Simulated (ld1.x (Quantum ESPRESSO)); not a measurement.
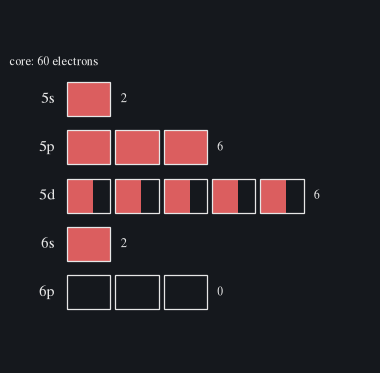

The valence shells of the reference configuration: a box for each of the 2l + 1 orbitals, shaded by the share of the shell that is filled, with the electron count at the right.

**Pseudopotential generation: Os (part 1 of 2)**

Osmium (Os, Z = 76), core [Kr] 4d10 4f14, reference valence 5s2 5p6 5d6 6s2 6p0, valence charge 16. Computed at this level: ultrasoft potential, PBE, scalar-relativistic, made with ld1.x (Quantum ESPRESSO) 7.5.

The program's output:
```
     Program LD1 v.7.5
     --------------------------- All-electron run ----------------------------

     Os
     scalar relativistic calculation

     atomic number is 76.00
     dft =PBE   lsd =0 sic =0 latt =0  beta=0.20 tr2=1.0E-14
     Exchange-correlation= PBE
                           (   1   4   3   4   0   0   0)
     mesh =1275 r(mesh) =  98.91557 a.u. xmin = -7.00 dx = 0.01250
     1 Ry =  13.60569312 eV, c = 137.03599908

     n l     nl                  e(Ry)          e(Ha)          e(eV)
     1 0     1S 1( 2.00)     -5430.1462     -2715.0731    -73880.9027
     2 0     2S 1( 2.00)      -945.6987      -472.8494    -12866.8869
     2 1     2P 1( 6.00)      -823.3600      -411.6800    -11202.3830
     3 0     3S 1( 2.00)      -220.0785      -110.0393     -2994.3208
     3 1     3P 1( 6.00)      -184.1637       -92.0819     -2505.6750
     4 0     4S 1( 2.00)       -46.4449       -23.2225      -631.9155
     4 1     4P 1( 6.00)       -34.6678       -17.3339      -471.6795
     3 2     3D 1(10.00)      -144.0773       -72.0387     -1960.2717
     5 0     5S 1( 2.00)        -6.7289        -3.3645       -91.5514
     5 1     5P 1( 6.00)        -3.7366        -1.8683       -50.8392
     4 2     4D 1(10.00)       -20.0549       -10.0275      -272.8609
     4 3     4F 1(14.00)        -3.8204        -1.9102       -51.9789
     5 2     5D 1( 6.00)        -0.4597        -0.2299        -6.2549
     6 0     6S 1( 2.00)        -0.4518        -0.2259        -6.1465
     6 1     6P 1( 0.00)        -0.0933        -0.0466        -1.2693

     final scf error:  2.4E-15 reached in  25 iterations

     Etot =  -34507.716204 Ry,  -17253.858102 Ha, -469501.397053 eV

     Ekin =   38256.971299 Ry,   19128.485650 Ha,  520512.611315 eV
     Encl =  -85532.524044 Ry,  -42766.262022 Ha,-1163729.274171 eV
     Eh   =   13444.156886 Ry,    6722.078443 Ha,  182917.072883 eV
     Exc  =    -676.320346 Ry,    -338.160173 Ha,   -9201.807080 eV

     normalization and overlap integrals

     s(1S/1S) =  1.000000  <r> =   0.0177  <r2> =    0.0004  r(max) =   0.0110
     s(2S/2S) =  1.000000  <r> =   0.0749  <r2> =    0.0066  r(max) =   0.0636
     s(2P/2P) =  1.000000  <r> =   0.0673  <r2> =    0.0055  r(max) =   0.0520
     s(3S/3S) =  1.000000  <r> =   0.1939  <r2> =    0.0430  r(max) =   0.1794
     s(3P/3P) =  1.000000  <r> =   0.1945  <r2> =    0.0439  r(max) =   0.1772
     s(4S/4S) =  1.000000  <r> =   0.4318  <r2> =    0.2104  r(max) =   0.4042
     s(4P/4P) =  1.000000  <r> =   0.4594  <r2> =    0.2400  r(max) =   0.4250
     s(3D/3D) =  1.000000  <r> =   0.1762  <r2> =    0.0364  r(max) =   0.1450
     s(5S/5S) =  1.000000  <r> =   1.0059  <r2> =    1.1360  r(max) =   0.9110
     s(5P/5P) =  1.000000  <r> =   1.1696  <r2> =    1.5498  r(max) =   1.0323
     s(4D/4D) =  1.000000  <r> =   0.4890  <r2> =    0.2767  r(max) =   0.4357
     s(4F/4F) =  1.000000  <r> =   0.5565  <r2> =    0.3822  r(max) =   0.4042
     s(5D/5D) =  1.000000  <r> =   1.8168  <r2> =    3.9997  r(max) =   1.3590
     s(6S/6S) =  1.000000  <r> =   2.9803  <r2> =   10.1824  r(max) =   2.4763
     s(6P/6P) =  1.000000  <r> =   4.6965  <r2> =   26.2011  r(max) =   3.5582

     ------------------------ End of All-electron run ------------------------

     --------------------- Generating US pseudopotential ---------------------

      Generating local potential from pseudized AE potential:
      Matching radius rcloc =   2.1500

      Local pseudo, rcloc= 2.158 Estimated cut-off energy=     5.40 Ry

      Computing core charge for nlcc:

       r > 1.41 : true rho core
      Core charge pseudized with two Bessel functions
      Integrated core pseudo-charge :   3.99
      Wfc-us  5S rcutus= 1.858  Estimated cut-off energy=    16.68 Ry
      Wfc-us  6S rcutus= 1.858  Estimated cut-off energy=    33.90 Ry
      Wfc-us  5P rcutus= 1.905  Estimated cut-off energy=    23.79 Ry
      Wfc-us  6P rcutus= 1.905  Estimated cut-off energy=    44.06 Ry
      Wfc-us  5D rcutus= 2.385  Estimated cut-off energy=    20.60 Ry
      Wfc-us  5D rcutus= 2.385  Estimated cut-off energy=    36.52 Ry

     Q pseudized with Bessel functions
     Expected ecutrho=     180.1880 due to l1=  0   l2=  2

     ------------------- End of pseudopotential generation -------------------

     --------------------------- All-electron run ----------------------------

     Os
     scalar relativistic calculation

     atomic number is 76.00
     dft =PBE   lsd =0 sic =0 latt =0  beta=0.20 tr2=1.0E-14
     Exchange-correlation= PBE
                           (   1   4   3   4   0   0   0)
     mesh =1275 r(mesh) =  98.91557 a.u. xmin = -7.00 dx = 0.01250
     1 Ry =  13.60569312 eV, c = 137.03599908

     n l     nl                  e(Ry)          e(Ha)          e(eV)
     1 0     1S 1( 2.00)     -5430.1462     -2715.0731    -73880.9027
     2 0     2S 1( 2.00)      -945.6987      -472.8494    -12866.8869
     2 1     2P 1( 6.00)      -823.3600      -411.6800    -11202.3830
     3 0     3S 1( 2.00)      -220.0785      -110.0393     -2994.3208
     3 1     3P 1( 6.00)      -184.1637       -92.0819     -2505.6750
     4 0     4S 1( 2.00)       -46.4449       -23.2225      -631.9155
     4 1     4P 1( 6.00)       -34.6678       -17.3339      -471.6795
     3 2     3D 1(10.00)      -144.0773       -72.0387     -1960.2717
     5 0     5S 1( 2.00)        -6.7289        -3.3645       -91.5514
     5 1     5P 1( 6.00)        -3.7366        -1.8683       -50.8392
     4 2     4D 1(10.00)       -20.0549       -10.0275      -272.8609
     4 3     4F 1(14.00)        -3.8204        -1.9102       -51.9789
     5 2     5D 1( 6.00)        -0.4597        -0.2299        -6.2549
     6 0     6S 1( 2.00)        -0.4518        -0.2259        -6.1465
     6 1     6P 1( 0.00)        -0.0933        -0.0466        -1.2693

     final scf error:  2.4E-15 reached in  25 iterations

     Etot =  -34507.716204 Ry,  -17253.858102 Ha, -469501.397053 eV

     Ekin =   38256.971299 Ry,   19128.485650 Ha,  520512.611315 eV
     Encl =  -85532.524044 Ry,  -42766.262022 Ha,-1163729.274171 eV
     Eh   =   13444.156886 Ry,    6722.078443 Ha,  182917.072883 eV
     Exc  =    -676.320346 Ry,    -338.160173 Ha,   -9201.807080 eV

     normalization and overlap integrals

     s(1S/1S) =  1.000000  <r> =   0.0177  <r2> =    0.0004  r(max) =   0.0110
     s(2S/2S) =  1.000000  <r> =   0.0749  <r2> =    0.0066  r(max) =   0.0636
     s(2P/2P) =  1.000000  <r> =   0.0673  <r2> =    0.0055  r(max) =   0.0520
     s(3S/3S) =  1.000000  <r> =   0.1939  <r2> =    0.0430  r(max) =   0.1794
     s(3P/3P) =  1.000000  <r> =   0.1945  <r2> =    0.0439  r(max) =   0.1772
     s(4S/4S) =  1.000000  <r> =   0.4318  <r2> =    0.2104  r(max) =   0.4042
     s(4P/4P) =  1.000000  <r> =   0.4594  <r2> =    0.2400  r(max) =   0.4250
     s(3D/3D) =  1.000000  <r> =   0.1762  <r2> =    0.0364  r(max) =   0.1450
     s(5S/5S) =  1.000000  <r> =   1.0059  <r2> =    1.1360  r(max) =   0.9110
     s(5P/5P) =  1.000000  <r> =   1.1696  <r2> =    1.5498  r(max) =   1.0323
     s(4D/4D) =  1.000000  <r> =   0.4890  <r2> =    0.2767  r(max) =   0.4357
     s(4F/4F) =  1.000000  <r> =   0.5565  <r2> =    0.3822  r(max) =   0.4042
     s(5D/5D) =  1.000000  <r> =   1.8168  <r2> =    3.9997  r(max) =   1.3590
     s(6S/6S) =  1.000000  <r> =   2.9803  <r2> =   10.1824  r(max) =   2.4763
     s(6P/6P) =  1.000000  <r> =   4.6965  <r2> =   26.2011  r(max) =   3.5582

     ------------------------ End of All-electron run ------------------------

     Computing logarithmic derivative in   2.58710
     Computing logarithmic derivative in   2.58710
     Computing the partial wave expansion
     R is outside the sphere for l=    0 j= 0.00
     R is outside the sphere for l=    0 j= 0.00
     R is outside the sphere for l=    1 j= 0.00
     R is outside the sphere for l=    1 j= 0.00
     R is outside the sphere for l=    2 j= 0.00
     R is outside the sphere for l=    2 j= 0.00

     ---------------------- Testing the pseudopotential ----------------------

     Os
     scalar relativistic calculation

     atomic number is 76.00   valence charge is 16.00
     dft =PBE   lsd =0 sic =0 latt =0  beta=0.20 tr2=1.0E-14
     mesh =1275 r(mesh) =  98.91557 xmin = -7.00 dx = 0.01250

     n l     nl             e AE (Ry)        e PS (Ry)    De AE-PS (Ry)
     1 0     5S   1( 2.00)       -6.72891       -6.72886       -0.00005
     2 1     5P   1( 6.00)       -3.73661       -3.73657       -0.00004
     3 2     5D   1( 6.00)       -0.45972       -0.45971       -0.00002
     2 0     6S   1( 2.00)       -0.45176       -0.45176       -0.00000
     3 1     6P   1( 0.00)       -0.09329       -0.09329       -0.00000

     eps = 1.2E-16  iter =  6

     Etot =  -34507.716204 Ry,  -17253.858102 Ha, -469501.397053 eV
     Etotps =  -191.467854 Ry,     -95.733927 Ha,   -2605.052859 eV

     Ekin =      47.063751 Ry,      23.531876 Ha,     640.334956 eV
     Encl =    -347.765234 Ry,    -173.882617 Ha,   -4731.587055 eV
     Ehrt =     150.470495 Ry,      75.235248 Ha,    2047.255380 eV
     Ecxc =     -27.446785 Ry,     -13.723392 Ha,    -373.432528 eV
     (Ecc =      -5.677696 Ry,      -2.838848 Ha,     -77.248986 eV)
     Epseu=     -13.790081 Ry,      -6.895041 Ha,    -187.623612 eV

     ---------------------- End of pseudopotential test ----------------------
```

Output of the test run (extracts):
```
     ---------------------- Testing the pseudopotential ----------------------

     Os
     scalar relativistic calculation

     atomic number is 76.00   valence charge is 16.00
     dft =PBE   lsd =0 sic =0 latt =0  beta=0.20 tr2=1.0E-14
     mesh =1275 r(mesh) =  98.91557 xmin = -7.00 dx = 0.01250

     n l     nl             e AE (Ry)        e PS (Ry)    De AE-PS (Ry)
     1 0     5S   1( 2.00)       -6.72891       -6.72886       -0.00005
     2 1     5P   1( 6.00)       -3.73661       -3.73657       -0.00004
     3 2     5D   1( 6.00)       -0.45972       -0.45971       -0.00002
     2 0     6S   1( 2.00)       -0.45176       -0.45176       -0.00000
     3 1     6P   1( 0.00)       -0.09329       -0.09329       -0.00000

     eps = 1.2E-16  iter =  6

     Etot =  -34507.716204 Ry,  -17253.858102 Ha, -469501.397053 eV
     Etotps =  -191.467854 Ry,     -95.733927 Ha,   -2605.052859 eV

     Ekin =      47.063751 Ry,      23.531876 Ha,     640.334956 eV
     Encl =    -347.765234 Ry,    -173.882617 Ha,   -4731.587055 eV
     Ehrt =     150.470495 Ry,      75.235248 Ha,    2047.255380 eV
     Ecxc =     -27.446785 Ry,     -13.723392 Ha,    -373.432528 eV
     (Ecc =      -5.677696 Ry,      -2.838848 Ha,     -77.248986 eV)
     Epseu=     -13.790081 Ry,      -6.895041 Ha,    -187.623612 eV

     ---------------------- End of pseudopotential test ----------------------

     ---------------------- Testing the pseudopotential ----------------------

     Os
     scalar relativistic calculation

     atomic number is 76.00   valence charge is 16.00
     dft =PBE   lsd =0 sic =0 latt =0  beta=0.20 tr2=1.0E-14
     mesh =1275 r(mesh) =  98.91557 xmin = -7.00 dx = 0.01250

     n l     nl             e AE (Ry)        e PS (Ry)    De AE-PS (Ry)
     1 0     5S   1( 2.00)       -7.32049       -7.31739       -0.00310
     2 1     5P   1( 6.00)       -4.33036       -4.32761       -0.00275
     3 2     5D   1( 6.00)       -1.03916       -1.03849       -0.00067
     2 0     6S   1( 1.00)       -0.96585       -0.96588        0.00003
     3 1     6P   1( 0.00)       -0.52175       -0.52169       -0.00006

     eps = 8.6E-15  iter = 12

     Etot =  -34507.012330 Ry,  -17253.506165 Ha, -469491.820349 eV
     Etotps =  -190.763758 Ry,     -95.381879 Ha,   -2595.473153 eV
     dEtot_ae =       0.703875 Ry
     dEtot_ps =       0.704095 Ry,   Delta E=      -0.000221 Ry

     Ekin =      44.725622 Ry,      22.362811 Ha,     608.523087 eV
     Encl =    -338.332808 Ry,    -169.166404 Ha,   -4603.252361 eV
     Ehrt =     141.378201 Ry,      70.689100 Ha,    1923.548413 eV
     Ecxc =     -27.049946 Ry,     -13.524973 Ha,    -368.033265 eV
     (Ecc =      -5.677696 Ry,      -2.838848 Ha,     -77.248986 eV)
     Epseu=     -11.484827 Ry,      -5.742413 Ha,    -156.259027 eV

     ---------------------- End of pseudopotential test ----------------------

     ---------------------- Testing the pseudopotential ----------------------

     Os
     scalar relativistic calculation

     atomic number is 76.00   valence charge is 16.00
     dft =PBE   lsd =0 sic =0 latt =0  beta=0.20 tr2=1.0E-14
     mesh =1275 r(mesh) =  98.91557 xmin = -7.00 dx = 0.01250

     n l     nl             e AE (Ry)        e PS (Ry)    De AE-PS (Ry)
     1 0     5S   1( 2.00)       -7.98976       -7.98645       -0.00332
     2 1     5P   1( 6.00)       -5.00008       -4.99768       -0.00240
     3 2     5D   1( 6.00)       -1.68483       -1.68492        0.00009
     2 0     6S   1( 0.00)       -1.52855       -1.53051        0.00196
     3 1     6P   1( 0.00)       -1.01023       -1.01018       -0.00004

     eps = 1.6E-15  iter = 10

     Etot =  -34505.769134 Ry,  -17252.884567 Ha, -469474.905810 eV
     Etotps =  -189.519447 Ry,     -94.759723 Ha,   -2578.543432 eV
     dEtot_ae =       1.947070 Ry
     dEtot_ps =       1.948407 Ry,   Delta E=      -0.001336 Ry

     Ekin =      41.465966 Ry,      20.732983 Ha,     564.173214 eV
     Encl =    -327.607032 Ry,    -163.803516 Ha,   -4457.320738 eV
     Ehrt =     131.724097 Ry,      65.862049 Ha,    1792.197642 eV
     Ecxc =     -26.612386 Ry,     -13.306193 Ha,    -362.079959 eV
     (Ecc =      -5.677696 Ry,      -2.838848 Ha,     -77.248986 eV)
     Epseu=      -8.490092 Ry,      -4.245046 Ha,    -115.513590 eV

     ---------------------- End of pseudopotential test ----------------------

     ---------------------- Testing the pseudopotential ----------------------

     Os
     scalar relativistic calculation

     atomic number is 76.00   valence charge is 16.00
     dft =PBE   lsd =0 sic =0 latt =0  beta=0.20 tr2=1.0E-14
     mesh =1275 r(mesh) =  98.91557 xmin = -7.00 dx = 0.01250

     n l     nl             e AE (Ry)        e PS (Ry)    De AE-PS (Ry)
     1 0     5S   1( 2.00)       -8.98368       -8.96812       -0.01556  !
     2 1     5P   1( 6.00)       -5.97399       -5.96016       -0.01383  !
     3 2     5D   1( 5.00)       -2.57129       -2.57123       -0.00006
     2 0     6S   1( 0.00)       -2.23706       -2.24375        0.00669  !
     3 1     6P   1( 0.00)       -1.62213       -1.63011        0.00798  !

     eps = 1.3E-15  iter =  9

     Etot =  -34503.648948 Ry,  -17251.824474 Ha, -469446.059214 eV
     Etotps =  -187.398524 Ry,     -93.699262 Ha,   -2549.686803 eV
     dEtot_ae =       4.067256 Ry
     dEtot_ps =       4.069330 Ry,   Delta E=      -0.002074 Ry

     Ekin =      41.467085 Ry,      20.733542 Ha,     564.188430 eV
     Encl =    -311.886595 Ry,    -155.943298 Ha,   -4243.433307 eV
     Ehrt =     118.835778 Ry,      59.417889 Ha,    1616.843129 eV
     Ecxc =     -25.720161 Ry,     -12.860080 Ha,    -349.940613 eV
     (Ecc =      -5.677696 Ry,      -2.838848 Ha,     -77.248986 eV)
     Epseu=     -10.094630 Ry,      -5.047315 Ha,    -137.344442 eV

     ---------------------- End of pseudopotential test ----------------------

     ---------------------- Testing the pseudopotential ----------------------

     Os
     scalar relativistic calculation

     atomic number is 76.00   valence charge is 16.00
     dft =PBE   lsd =0 sic =0 latt =0  beta=0.20 tr2=1.0E-14
     mesh =1275 r(mesh) =  98.91557 xmin = -7.00 dx = 0.01250

     n l     nl             e AE (Ry)        e PS (Ry)    De AE-PS (Ry)
     1 0     5S   1( 2.00)       -7.01393       -7.01232       -0.00161
     2 1     5P   1( 6.00)       -4.02287       -4.02141       -0.00147
     3 2     5D   1( 6.00)       -0.74007       -0.73969       -0.00038
     2 0     6S   1( 1.50)       -0.70182       -0.70175       -0.00007
     3 1     6P   1( 0.00)       -0.29791       -0.29788       -0.00003

     eps = 3.5E-17  iter = 12

     Etot =  -34507.428566 Ry,  -17253.714283 Ha, -469497.483530 eV
     Etotps =  -191.180119 Ry,     -95.590059 Ha,   -2601.138027 eV
     dEtot_ae =       0.287639 Ry
     dEtot_ps =       0.287735 Ry,   Delta E=      -0.000096 Ry

     Ekin =      46.015212 Ry,      23.007606 Ha,     626.068852 eV
     Encl =    -343.222565 Ry,    -171.611283 Ha,   -4669.780894 eV
     Ehrt =     146.014856 Ry,      73.007428 Ha,    1986.633321 eV
     Ecxc =     -27.254743 Ry,     -13.627371 Ha,    -370.819668 eV
     (Ecc =      -5.677696 Ry,      -2.838848 Ha,     -77.248986 eV)
     Epseu=     -12.732878 Ry,      -6.366439 Ha,    -173.239637 eV

     ---------------------- End of pseudopotential test ----------------------

     ---------------------- Testing the pseudopotential ----------------------

     Os
     scalar relativistic calculation

     atomic number is 76.00   valence charge is 16.00
     dft =PBE   lsd =0 sic =0 latt =0  beta=0.20 tr2=1.0E-14
     mesh =1275 r(mesh) =  98.91557 xmin = -7.00 dx = 0.01250

     n l     nl             e AE (Ry)        e PS (Ry)    De AE-PS (Ry)
     1 0     5S   1( 2.00)       -7.54128       -7.52428       -0.01700  !
     2 1     5P   1( 6.00)       -4.53571       -4.51903       -0.01668  !
     3 2     5D   1( 5.00)       -1.19014       -1.18865       -0.00149
     2 0     6S   1( 2.00)       -1.04202       -1.04075       -0.00128
     3 1     6P   1( 0.00)       -0.56681       -0.57133        0.00452

     eps = 7.5E-15  iter = 13

     Etot =  -34506.901985 Ry,  -17253.450992 Ha, -469490.319033 eV
     Etotps =  -190.653916 Ry,     -95.326958 Ha,   -2593.978675 eV
     dEtot_ae =       0.814219 Ry
     dEtot_ps =       0.813938 Ry,   Delta E=       0.000282 Ry

     Ekin =      48.475087 Ry,      24.237543 Ha,     659.537153 eV
     Encl =    -335.017029 Ry,    -167.508514 Ha,   -4558.138887 eV
     Ehrt =     138.772836 Ry,      69.386418 Ha,    1888.100620 eV
     Ecxc =     -26.731542 Ry,     -13.365771 Ha,    -363.701153 eV
     (Ecc =      -5.677696 Ry,      -2.838848 Ha,     -77.248986 eV)
     Epseu=     -16.153268 Ry,      -8.076634 Ha,    -219.776407 eV

     ---------------------- End of pseudopotential test ----------------------

     ---------------------- Testing the pseudopotential ----------------------

     Os
     scalar relativistic calculation

     atomic number is 76.00   valence charge is 16.00
     dft =PBE   lsd =0 sic =0 latt =0  beta=0.20 tr2=1.0E-14
     mesh =1275 r(mesh) =  98.91557 xmin = -7.00 dx = 0.01250

     n l     nl             e AE (Ry)        e PS (Ry)    De AE-PS (Ry)
     1 0     5S   1( 2.00)       -6.63896       -6.64309        0.00414
     2 1     5P   1( 6.00)       -3.65269       -3.65719        0.00450
     3 2     5D   1( 6.50)       -0.40058       -0.39965       -0.00092
     2 0     6S   1( 1.50)       -0.42465       -0.42490        0.00026
     3 1     6P   1( 0.00)       -0.08252       -0.08178       -0.00074

     eps = 9.3E-15  iter = 10

     Etot =  -34507.712220 Ry,  -17253.856110 Ha, -469501.342848 eV
     Etotps =  -191.463427 Ry,     -95.731713 Ha,   -2604.992629 eV
     dEtot_ae =       0.003984 Ry
     dEtot_ps =       0.004427 Ry,   Delta E=      -0.000443 Ry

     Ekin =      45.513077 Ry,      22.756539 Ha,     619.236963 eV
     Encl =    -349.140945 Ry,    -174.570473 Ha,   -4750.304555 eV
     Ehrt =     151.583594 Ry,      75.791797 Ha,    2062.399864 eV
     Ecxc =     -27.574465 Ry,     -13.787233 Ha,    -375.169713 eV
     (Ecc =      -5.677696 Ry,      -2.838848 Ha,     -77.248986 eV)
     Epseu=     -11.844688 Ry,      -5.922344 Ha,    -161.155188 eV

     ---------------------- End of pseudopotential test ----------------------

     ---------------------- Testing the pseudopotential ----------------------

     Os
     scalar relativistic calculation

     atomic number is 76.00   valence charge is 16.00
     dft =PBE   lsd =0 sic =0 latt =0  beta=0.20 tr2=1.0E-14
     mesh =1275 r(mesh) =  98.91557 xmin = -7.00 dx = 0.01250

     n l     nl             e AE (Ry)        e PS (Ry)    De AE-PS (Ry)
     1 0     5S   1( 2.00)       -6.55523       -6.56299        0.00776  !
     2 1     5P   1( 6.00)       -3.57437       -3.58298        0.00861  !
     3 2     5D   1( 7.00)       -0.34575       -0.34382       -0.00193
     2 0     6S   1( 1.00)       -0.39912       -0.39969        0.00056
     3 1     6P   1( 0.00)       -0.07264       -0.07150       -0.00114

     eps = 3.1E-15  iter = 11

     Etot =  -34507.692900 Ry,  -17253.846450 Ha, -469501.079984 eV
     Etotps =  -191.443038 Ry,     -95.721519 Ha,   -2604.715229 eV
     dEtot_ae =       0.023304 Ry
     dEtot_ps =       0.024815 Ry,   Delta E=      -0.001511 Ry

     Ekin =      44.109910 Ry,      22.054955 Ha,     600.145904 eV
     Encl =    -350.425724 Ry,    -175.212862 Ha,   -4767.784867 eV
     Ehrt =     152.638732 Ry,      76.319366 Ha,    2076.755740 eV
     Ecxc =     -27.695623 Ry,     -13.847812 Ha,    -376.818147 eV
     (Ecc =      -5.677696 Ry,      -2.838848 Ha,     -77.248986 eV)
     Epseu=     -10.070333 Ry,      -5.035166 Ha,    -137.013858 eV

     ---------------------- End of pseudopotential test ----------------------
```

(Continued in part 2.) Outcome of the run: generated, but the overlap operator is not positive, so unusable.

Time and hardware: the run behind this needed 3.9 s of wall time on one thread (processor not recorded).
